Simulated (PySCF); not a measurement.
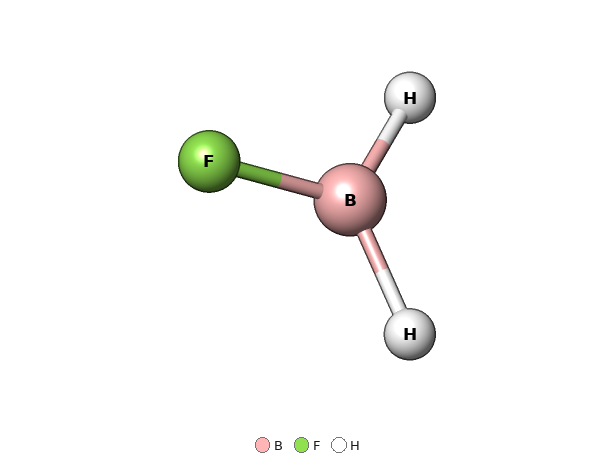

(Drawn from a calculation with PySCF.)

A ball-and-stick model of a molecule. Every bond is drawn as one stick, whatever its order.

> Which formula does it have?

BFH2, 4 atoms: 1 boron, 1 fluorine and 2 hydrogen.

> Count the bonded pairs by element.

2 B–H, 1 B–F. Sticks follow a distance rule.

Run time: a run of the PBE0-D4/def2-TZVP relaxation behind this (4 atoms in its input) took 5.6 s on 4 threads of Arm Neoverse V1. The host was shared with other jobs.
